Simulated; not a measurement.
# The stack of H-CC-H chair under F-BN-H chair, upper layer turned by 180° between two gates

Aim: screening and gap of the neutral stack of H-CC-H chair under F-BN-H chair, upper layer turned by 180° between oppositely charged gates.

Method: plane-wave DFT, r2SCAN-D4, built-in PAW, in the first sound run; inputs show where later runs differ.

## Step 1: Set-up

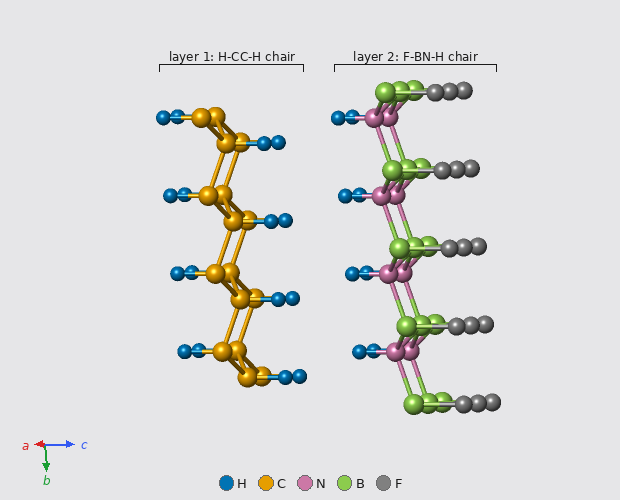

Start, viewed from the side, with the c axis across the page; hydrogen blue, carbon orange, nitrogen pink, boron green, fluorine grey. 2×4×1 cells are drawn. Some periodic images of atoms are drawn too.

The cell holds 8 atoms: 3 H, 2 C, 1 N, 1 B and 1 F. Its edges and angles: a = 2.533 Å, b = 2.533 Å, c = 46.793 Å, α = 90.0°, β = 90.0°, γ = 120.0°. Regions: layer 1: H-CC-H chair, 4 atoms (2 H and 2 C); layer 2: F-BN-H chair, 4 atoms (1 H, 1 N, 1 B and 1 F). Vacuum lies along c.

## Step 2: Relaxation

The starting cell is a guess, so the in-plane lattice and the atoms are relaxed first, with the slab cut off from its images along the normal.

The input, input.yaml:

```yaml
crystal:
  lattice:
    - [2.53275, 0.0, 0.0]
    - [-1.266375, 2.1934258414, 0.0]
    - [0.0, 0.0, 46.7933333346]
  atoms:
    - { symbol: H, position: [0.6666666667, 0.3333333333, 0.4156575011] }
    - { symbol: C, position: [0.6666666667, 0.3333333333, 0.4385240063] }
    - { symbol: C, position: [0.3333333333, 0.6666666667, 0.4493517595] }
    - { symbol: H, position: [0.3333333333, 0.6666666667, 0.4722182647] }
    - { symbol: H, position: [0.6666666667, 0.3333333333, 0.5213705656] }
    - { symbol: "N", position: [0.6666666667, 0.3333333333, 0.5431685425] }
    - { symbol: B, position: [0.0, 0.0, 0.5542100014] }
    - { symbol: F, position: [0.0, 0.0, 0.5843424989] }
  periodic: [true, true, false]
kpoints:
  mp_grid: { grid: [18, 18, 1] }
hamiltonian:
  xc: r2scan
  dispersion: d4
scf:
  occupations: { method: fermi_dirac, width: 0.05 }
  convergence: { dr2_threshold: 1.0e-09 }
relax:
  f_tol: 0.004
  max_steps: 90
  cell: {}
output:
  write_potential: true
  write_density: true
  volumetric_format: npy
```

On the command line:

```sh
> dft run input.yaml --threads 4 --pin off --max-ram 6144MiB --backend cpu --events-out ev --progress --plain --runs-dir out
```

Numbers of over 12 decimals in the logs are rounded to 6 here.

Log:

```text
Warning: relax.cell: scf.convergence.dr2_threshold = 1e-9 eV is looser than the 2.49866182855e-10 eV advised for a relaxation that steers and ends on the stress (1e-10 eV for each atom of the cell: 8, times the square of relax.cell.stress_2d_tol = 0.05 N/m over 17.9 Å (the atoms' height at the walk's start and 5 Å past either face), 2.794e-2 GPa, over a crystal's default 0.05). What an SCF threshold leaves in a stress goes as its square root, and in the free energy as the threshold itself, and one threshold admits the most on a small cell: [figures from the program's tests cut] Set scf.convergence.dr2_threshold to 2.49866182855e-10 eV or tighter. [rest of the remark cut]
Engine: dft, x86_64-unknown-linux-gnu
Pseudopotentials: kind: paw
Pseudopotential: H, paw, valence charge 1, recommended cutoff 500 eV (meta_gga), H.paw
Pseudopotential: C, paw, valence charge 4, recommended cutoff 500 eV (meta_gga), C.paw
Pseudopotential: N, paw, valence charge 5, recommended cutoff 500 eV (meta_gga), N.paw
Pseudopotential: B, paw, valence charge 3, recommended cutoff 500 eV (meta_gga), B.paw
Pseudopotential: F, paw, valence charge 7, recommended cutoff 500 eV (meta_gga), F.paw
Functional definition: r2SCAN
  parameter k0 = 0.174
  parameter k1 = 0.065
  parameter a1 = 4.9479
  exchange = r2scan_x(k0 = k0, k1 = k1, a1 = a1)
  correlation = r2scan_c
Crystal: 8 atoms, lattice volume = 259.956 Å³
Basis set: ecut = 500 eV, 6549 PW (Γ), exchange–correlation on 80×80×1440 points (64 copies of the dense FFT grid, shifted against one another)
Bands: 21, of which v1, the nominal top of the filled ones, is band 13 counted from 1 (12 counted from 0)
Symmetry: 6 space group operations
Space group: P3m1 (ITA 156), of the structure as read, at distance tolerance 6.4e-5 Å
k-points: 37 of 324 (time reversal used)
Non-local potential: H, projectors of the file, l = 0: 2, l = 1: 1
Non-local potential: C, projectors of the file, l = 0: 2, l = 1: 2, l = 2: 1
Non-local potential: N, projectors of the file, l = 0: 2, l = 1: 2, l = 2: 1
Non-local potential: B, projectors of the file, l = 0: 2, l = 1: 2, l = 2: 1
Non-local potential: F, projectors of the file, l = 0: 2, l = 1: 2, l = 2: 1
PAW form: soft (Blöchl's): semilocal exchange-correlation on the pseudo side does not see the compensation charge
PAW frozen core: C, regenerated for the run's functional (the file was generated under x = pbe(κ = 0.804, μ = 0.219515), c = pbe(β = 0.066725))
PAW frozen core: N, regenerated for the run's functional (the file was generated under x = pbe(κ = 0.804, μ = 0.219515), c = pbe(β = 0.066725))
PAW frozen core: B, regenerated for the run's functional (the file was generated under x = pbe(κ = 0.804, μ = 0.219515), c = pbe(β = 0.066725))
PAW frozen core: F, regenerated for the run's functional (the file was generated under x = pbe(κ = 0.804, μ = 0.219515), c = pbe(β = 0.066725))
PAW one-centre angular grid: H, 302 points (default); XC on 160 Gauss nodes
PAW one-centre angular grid: C, 302 points (default); XC on 239 of its mesh's 2573 points in the sphere
PAW one-centre angular grid: N, 302 points (default); XC on 160 Gauss nodes
PAW one-centre angular grid: B, 302 points (default); XC on 160 Gauss nodes
PAW one-centre angular grid: F, 302 points (default); XC on 160 Gauss nodes
Initial density: superposition of atomic densities (neutral atoms: chi_scale 0, normalization atom), corrected by the library's trained network
Initial wavefunctions: pseudopotential atomic-orbital guess
Functional: x = r2scan, c = r2scan; τ floored in thin density (d = 2e-4 eV/Å³)
SCF iter   1: F=—  HF=-1905.681467 eV  |F-HF|=—  |Δ(HF+E_count)|=         —  Δρ=7.79e-3  dr2=3.70e-1  dr2_τ=8.26e-1  ethr=1.77e-3  ⟨swp⟩=14.5  Hψ=7565  notcnv=0  defer=43
preconditioner: auto → Resta (q_TF=auto, 1.859 Å⁻¹)  ε∞=1.5  [insulator: Δε(μ)=2.764 eV  Ē_g=16.674 eV  σ=0.050 eV  W_gap=1.00  n_scr=26 (ndim 8)  ℏωp=11.7 eV  f_vac=0.770  D(μ)=0.00/eV (n_scr^D=0)  ε∞_Penn≈1.5  vacuum switching on, ρ_ref=2.0e-2 e/Å³]
SCF iter   2: F=—  HF=-1905.682842 eV  |F-HF|=—  |Δ(HF+E_count)|=   1.37e-3  Δρ=7.44e-3  dr2=1.45e-1  dr2_τ=8.61e-3  ethr=1.42e-3  ⟨swp⟩=3.6  Hψ=1968  notcnv=0  defer=92
SCF iter   3: F=—  HF=-1905.660842 eV  |F-HF|=—  |Δ(HF+E_count)|=   2.20e-2  Δρ=2.52e-3  dr2=1.23e-2  dr2_τ=4.54e-4  ethr=5.59e-4  ⟨swp⟩=3.5  Hψ=1772  notcnv=0  defer=90
SCF iter   4: F=—  HF=-1905.661161 eV  |F-HF|=—  |Δ(HF+E_count)|=   3.19e-4  Δρ=6.63e-4  dr2=3.10e-3  dr2_τ=8.11e-5  ethr=4.71e-5  ⟨swp⟩=3.1  Hψ=1881  notcnv=0  defer=101
SCF iter   5: F=—  HF=-1905.660784 eV  |F-HF|=—  |Δ(HF+E_count)|=   3.77e-4  Δρ=2.83e-4  dr2=3.92e-4  dr2_τ=9.67e-6  ethr=1.19e-5  ⟨swp⟩=2.7  Hψ=1271  notcnv=0  defer=101
SCF iter   6: F=—  HF=-1905.660738 eV  |F-HF|=—  |Δ(HF+E_count)|=   4.65e-5  Δρ=5.39e-5  dr2=4.91e-6  dr2_τ=8.06e-7  ethr=1.51e-6  ⟨swp⟩=2.8  Hψ=1265  notcnv=0  defer=101
SCF iter   7: F=—  HF=-1905.660748 eV  |F-HF|=—  |Δ(HF+E_count)|=   1.04e-5  Δρ=1.34e-5  dr2=6.34e-7  dr2_τ=4.22e-8  ethr=1.89e-8  ⟨swp⟩=3.6  Hψ=1581  notcnv=0  defer=101
SCF iter   8: F=—  HF=-1905.660765 eV  |F-HF|=—  |Δ(HF+E_count)|=   1.66e-5  Δρ=5.57e-6  dr2=1.18e-7  dr2_τ=4.04e-9  ethr=2.44e-9  ⟨swp⟩=3.0  Hψ=1315  notcnv=0  defer=101
SCF iter   9: F=—  HF=-1905.660765 eV  |F-HF|=—  |Δ(HF+E_count)|=   4.28e-8  Δρ=1.65e-6  dr2=1.14e-8  dr2_τ=8.97e-10  ethr=4.52e-10  ⟨swp⟩=3.4  Hψ=1360  notcnv=0  defer=101
SCF iter  10: F=-1905.660765 eV  HF=-1905.660765 eV  |F-HF|=2.50e-9  |Δ(HF+E_count)|=   8.42e-9  Δρ=4.01e-7  dr2=3.27e-10  dr2_τ=7.46e-11  ethr=3.85e-12  ⟨swp⟩=10.7  Hψ=6386  notcnv=0
SCF 1 converged in 10 iterations: F = -1905.660765 eV  dr2 = 3.27e-10
  greatest PAW one-centre occupation: 0.937 electrons in one spin orbital (limit 2), on the F atom at site 7 (counted from 0), in its partial waves of l = 0
relax step   1: F+E_penalty+E_count = -1905.66076498 eV  Δ(F+E_penalty+E_count) = +0.000e0 eV  max|allowed force component| = 3.563e0 eV/Å  Δτ_max = 0.0000 Å  P = +8.061 N/m  Ω = 259.956 Å³  fix = [c, alpha, beta]  reactions: c +0.000 N/m  (10 SCF iters, accepted)
Crystal: 8 atoms, lattice volume = 266.701 Å³
Basis set: ecut = 500 eV, 6843 PW (Γ), exchange–correlation on 80×80×1440 points (64 copies of the dense FFT grid, shifted against one another)
Initial density: handed on by an earlier stage of this run
Initial wavefunctions: those handed on with the density
iter 1 solved again at ethr=1.75e-3 eV; its pass at ethr=3.10e-3 eV (dr2=4.55e-1 eV) is discarded
[...]
relax step   5: F+E_penalty+E_count = -1905.92400845 eV  Δ(F+E_penalty+E_count) = -1.308e-4 eV  max|allowed force component| = 1.852e-2 eV/Å  Δτ_max = 0.0070 Å  P = +0.057 N/m  Ω = 268.079 Å³  energy of the carried Pulay correction = -1.060e-3 eV  fix = [c, alpha, beta]  reactions: c +0.000 N/m  (8 SCF iters, accepted)
[...]
relax step   6: F+E_penalty+E_count = -1905.92401033 eV  Δ(F+E_penalty+E_count) = -1.878e-6 eV  max|allowed force component| = 1.416e-3 eV/Å  Δτ_max = 0.0003 Å  P = +0.004 N/m  Ω = 268.132 Å³  energy of the carried Pulay correction = -1.067e-3 eV  fix = [c, alpha, beta]  reactions: c +0.000 N/m  (5 SCF iters, accepted)
Initial wavefunctions: pseudopotential atomic-orbital guess (no wavefunctions were taken with the density)
iter 1 solved again at ethr=2.62e-7 eV; its pass at ethr=3.10e-3 eV (dr2=6.81e-5 eV) is discarded
SCF iter   1: F=—  HF=-1905.924412 eV  |F-HF|=—  |Δ(HF+E_count)|=         —  Δρ=8.04e-5  dr2=6.68e-7  dr2_τ=1.34e-6  ethr=2.62e-7  ⟨swp⟩=5.4  Hψ=11068  notcnv=0
preconditioner: auto → Resta (q_TF=auto, 1.849 Å⁻¹)  ε∞=1.5  [insulator: Δε(μ)=2.280 eV  Ē_g=16.026 eV  σ=0.050 eV  W_gap=1.00  n_scr=26 (ndim 8)  ℏωp=11.6 eV  f_vac=0.785  D(μ)=0.00/eV (n_scr^D=0)  ε∞_Penn≈1.5  vacuum switching on, ρ_ref=1.9e-2 e/Å³]
SCF iter   2: F=—  HF=-1905.924866 eV  |F-HF|=—  |Δ(HF+E_count)|=   4.54e-4  Δρ=4.03e-5  dr2=1.76e-7  dr2_τ=9.34e-6  ethr=2.57e-9  ⟨swp⟩=4.4  Hψ=2326  notcnv=0
SCF iter   3: F=—  HF=-1905.925090 eV  |F-HF|=—  |Δ(HF+E_count)|=   2.24e-4  Δρ=5.57e-6  dr2=1.10e-7  dr2_τ=1.43e-8  ethr=6.76e-10  ⟨swp⟩=3.7  Hψ=2011  notcnv=0
SCF iter   4: F=—  HF=-1905.925094 eV  |F-HF|=—  |Δ(HF+E_count)|=   3.87e-6  Δρ=1.23e-6  dr2=5.63e-9  dr2_τ=1.26e-9  ethr=4.22e-10  ⟨swp⟩=3.0  Hψ=1653  notcnv=0
SCF iter   5: F=—  HF=-1905.925094 eV  |F-HF|=—  |Δ(HF+E_count)|=   2.87e-7  Δρ=6.64e-7  dr2=1.34e-9  dr2_τ=2.50e-10  ethr=2.17e-11  ⟨swp⟩=3.0  Hψ=1506  notcnv=0
SCF iter   6: F=—  HF=-1905.925095 eV  |F-HF|=—  |Δ(HF+E_count)|=   6.34e-8  Δρ=3.03e-7  dr2=1.04e-9  dr2_τ=1.98e-11  ethr=3.85e-12  ⟨swp⟩=19.5  Hψ=7329  notcnv=0
iter 7 met the thresholds in force, and the SCF goes on: an eigenvalue changes by 12.09 meV, over its tolerance of 1.03 meV (output.eigenvalues, Limitations)
SCF iter   7: F=-1905.925095 eV  HF=-1905.925095 eV  |F-HF|=2.73e-9  |Δ(HF+E_count)|=  6.91e-10  Δρ=6.21e-8  dr2=1.39e-11  dr2_τ=1.30e-12  ethr=3.85e-12  ⟨swp⟩=11.8  Hψ=5192  notcnv=0
iter 8 met the thresholds in force, and the SCF goes on: an eigenvalue changes by 11.01 meV, over its tolerance of 1.01 meV (output.eigenvalues, Limitations)
SCF iter   8: F=-1905.925095 eV  HF=-1905.925095 eV  |F-HF|=1.88e-9  |Δ(HF+E_count)|=  7.93e-10  Δρ=1.77e-8  dr2=1.05e-12  dr2_τ=1.49e-13  ethr=1.00e-12  ⟨swp⟩=8.6  Hψ=4601  notcnv=0
Mixer restart at iter 8: flushing history
SCF iter   9: F=-1905.925095 eV  HF=-1905.925095 eV  |F-HF|=3.66e-11  |Δ(HF+E_count)|=   1.95e-9  Δρ=1.73e-8  dr2=2.72e-12  dr2_τ=4.91e-14  ethr=1.00e-12  ⟨swp⟩=11.6  Hψ=5286  notcnv=0
SCF 7 converged in 9 iterations: F = -1905.925095 eV  dr2 = 2.72e-12
relax step   7: F+E_penalty+E_count = -1905.92509453 eV  Δ(F+E_penalty+E_count) = -1.084e-3 eV  max|allowed force component| = 1.461e-3 eV/Å  Δτ_max = 0.0000 Å  P = +0.006 N/m  Ω = 268.132 Å³  fix = [c, alpha, beta]  reactions: c +0.000 N/m  stress off target by 6.48e-3 N/m on what of the cell is left free  SCF on the basis re-selected at this cell (its energy is not comparable with the rows above)  (9 SCF iters)
basis re-selected at this cell: Δ(F+E_penalty+E_count) = -1.084e-3 eV, ΔP = +0.002 N/m vs the last step (what re-selecting the basis moved, of the pressure what is left beyond the Pulay correction that the steps carried, after the strain that the cell walked since its last selection, with what the two solves' SCF thresholds leave and, on support functions, any second-order correction that the steps lacked; it is no m [...]
WARN: The output density's exchange-correlation potential varies sharply where the density is thin. Do not read a vacuum level from v_tot or v_xc, or from such a field of the output density. On a cell that repeats whose density bears no net charge and no dipole along the vacuum's axis use v_es (v_loc + v_h of the components); under efield.dipole_correction with no amplitude use v_es + v_field, which holds any externa [...]
SCF converged after 9 iterations
an eigenvalue changed by more than its tolerance at an iteration that met the thresholds in force, so the SCF went on 2 times, its first undamped step at iteration 8: the last check found none over its tolerance
Free energy (F): -1905.925095 eV
Harris-Foulkes:  -1905.925095 eV  (|F-HF|=3.66e-11)
Internal energy: -1905.925095 eV  (E = F + TS)
E sigma→0 (E₀):  -1905.925095 eV
Fermi energy:    -5.525062 eV
--- Per-component energies (eV) ---
  E_band       = -401.135186
  E_kinetic    = 618.187399
  E_local      = -94224.014252  (includes V_loc(G=0)·N_el)
  E_nonlocal   = 186.675793
  E_hartree    = 46757.460798
  E_xc         = -293.318530
  E_vxc        = -413.591214  (∫ρ·V_xc dr)
  E_paw        = -616.061195  (= ΣΔE_a)
  E_vpaw       = -108.429211  (= ΣTr[D̂ρ^β])
  E_aug_tail   = -0.000404  (compensation charges beyond the density's cutoff)
  E_vtau       = 25.115272  (kinetic-family band-sum trace: ∫τ·v_τ [+ j·A + Jᵃ·Aᵃ] dr)
  E_ewald      = 45665.548285
  E_disp       = -0.274045  (pairwise vdW)
  E_core_change = -0.128946  (= ΣΔE_core)
  E_smearing   = -0.000000  (= −TS)
  E_closure    = 0.000000  (closes the sum)
  Σ components = -1905.925095   (vs F -1905.925095, Δ=0.00e0)
--- Forces (eV/Å), atoms counted from 1 ---
  atom   1  H      0.00000000    -0.00000000     0.00055680
  atom   2  C      0.00000000     0.00000000    -0.00036400
  atom   3  C      0.00000000    -0.00000000     0.00010827
  atom   4  H      0.00000000     0.00000000    -0.00027302
  atom   5  H      0.00000000     0.00000000    -0.00063303
  atom   6  N      0.00000000    -0.00000000     0.00029411
  atom   7  B      0.00000000     0.00000000     0.00145694
  atom   8  F      0.00000000    -0.00000000    -0.00117856
  max |Σ_I F_I| component: 3.25e-5 eV/Å
--- 2D stress c σ (N/m, compression-positive) ---
        0.006478      -0.000000      -0.000000
       -0.000000       0.006478      -0.000000
       -0.000000      -0.000000       0.000000
  P = ½ c Tr σ = 0.0065 N/m
--- Band table (eV; the first three rows and the last of 37) ---
  k-point 0: bands = [... 9 lower, -8.4458, -8.4458, -6.6814, -6.6814, -4.4178 (-4.4178°), -3.6683, -3.2142, -2.6782, ... 4 higher]
  k-point 1: bands = [... 9 lower, -8.6222, -8.5169, -6.8910, -6.7224, -4.3296 (-4.3296°), -3.5758, -3.1306, -2.6156, ... 4 higher]
  k-point 2: bands = [... 9 lower, -9.1520, -8.7199, -7.3847, -6.8300, -4.0709 (-4.0709°), -3.3000, -2.8978, -2.4414, ... 4 higher]
  k-point 36: bands = [... 9 lower, -13.0381, -11.0114, -9.2069, -8.8524, -0.3548, 1.3053, 1.3533, 3.2728, ... 4 higher]
  ° read free of the cell's end (the report's vacuum.weakly_bound_levels)
--- Relaxed structure (6 steps of the walk, 6 accepted, 1 SCFs on fresh bases) ---
  F+E_penalty+E_count = -1905.92509453 eV   max|allowed force component| = 1.461e-3 eV/Å   (the final SCF, on the basis selected at the relaxed cell)
  cell:  # Å, volume = 268.1319 Å³
    - [2.572272, 2.92522743741501e-18, 0]
    - [-1.286136, 2.227653, 0]
    - [0, 0, 46.7933333346]
  atoms:
    - { symbol: H, position: [0.666667, 0.333333, 0.420469] }
    - { symbol: C, position: [0.666667, 0.333333, 0.444032] }
    - { symbol: C, position: [0.333333, 0.666667, 0.453762] }
    - { symbol: H, position: [0.333333, 0.666667, 0.477327] }
    - { symbol: H, position: [0.666667, 0.333333, 0.516521] }
    - { symbol: N, position: [0.666667, 0.333333, 0.538304] }
    - { symbol: B, position: [-2.8830633797472775e-17, -1.8503717076008866e-17, 0.550041] }
    - { symbol: F, position: [-3.1271408836976235e-17, -1.8503717076008866e-17, 0.578389] }
```

Elapsed: 48 s, on 4 threads of Intel Xeon 6975P-C (Granite Rapids), shared host; peak memory 1.2 GiB.

The steps of the relaxation:

```csv
step,energy less that of the first step (eV),largest force component (eV/Å),volume (Å³)
1,0.0000,3.5628,259.96
2,-0.2148,2.0120,266.70
3,-0.2604,0.4422,267.79
4,-0.2631,0.0871,267.92
5,-0.2632,0.0185,268.08
6,-0.2632,0.0014,268.13
7*,-0.2643,0.0015,268.13
```

Relaxation steps marked * repeat the geometry before them on a plane-wave basis chosen anew for their cell, so energy and pressure can jump there.

The run keeps the 6 symmetry operations that it works with, so distortions that break them were not tested.

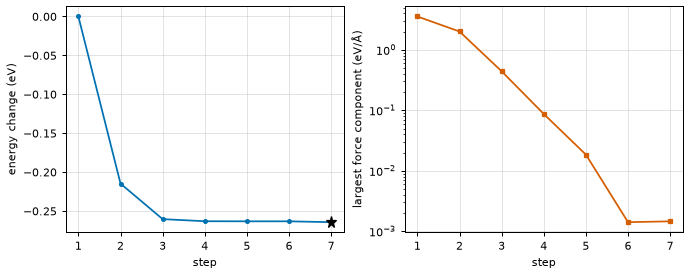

Energy and largest force along the relaxation. Stars mark steps on a basis chosen anew.

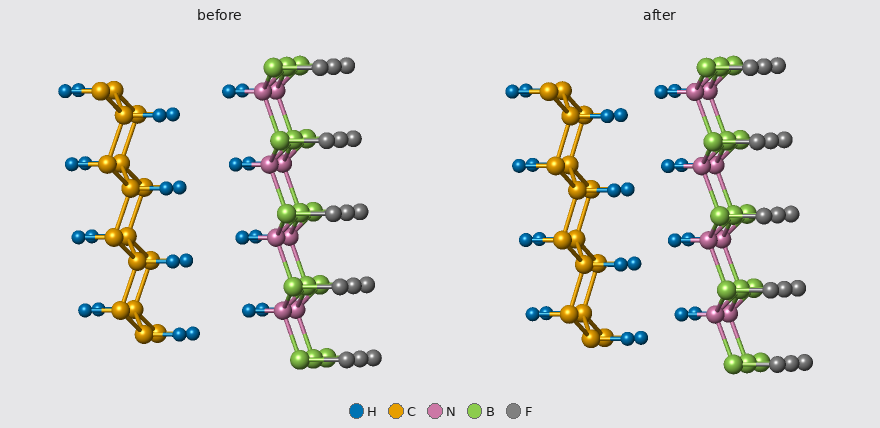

The structure before and after the relaxation, drawn at the same scale.

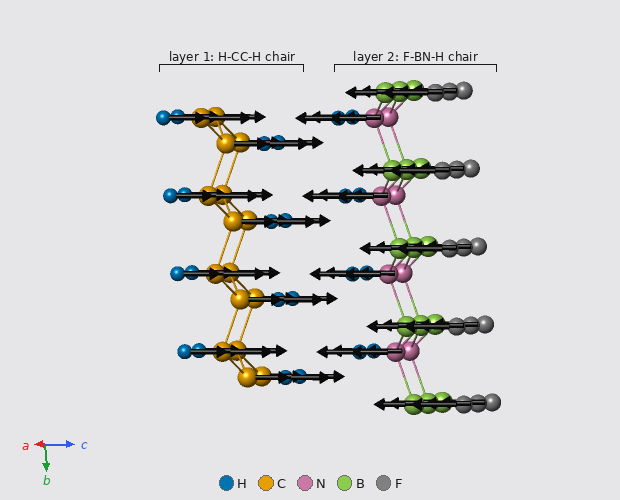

Displacements in the relaxation, exaggerated, measured against the changing cell; the longest in the cell stands for 0.28 Å. 2×4×1 cells are drawn. Some periodic images of atoms are drawn too.

```csv
cell as run,before,after,change
a (Å),2.533,2.572,+1.6 %
b (Å),2.533,2.572,+1.6 %
```

The atoms that moved most (Å, along periodic axes as changes of fractional coordinates times the final cell, across vacuum about the mean position):

```csv
atom,dx,dy,dz,length
F8,0.000,0.000,-0.279,0.279
C2,0.000,0.000,0.258,0.258
H4,0.000,0.000,0.239,0.239
N6,0.000,0.000,-0.228,0.228
H5,0.000,0.000,-0.227,0.227
H1,0.000,0.000,0.225,0.225
C3,0.000,0.000,0.206,0.206
B7,0.000,0.000,-0.195,0.195
```

Numbers from this step:

```yaml
gap_on_the_k_mesh: 2.264 eV
```

The lattice constant a goes from 2.533 to 2.572 Å.

(Part 1 of 3 ends here.)

[Logs are printed without paths, hosts, clocks, repeated set-up lines and the standing remarks that a program may print on its own settings, such as how far it seeks lower states.]

[Hosts, paths, dates, database ids (printed as entryN), source tags and the programs' standing remarks are cut or masked in the printed files.]

[Maps of the electrostatic potential energy from the program leave out the sawtooth potential of an applied field or a dipole correction, so their vacuum need not be flat; planar profiles and work functions include it.]
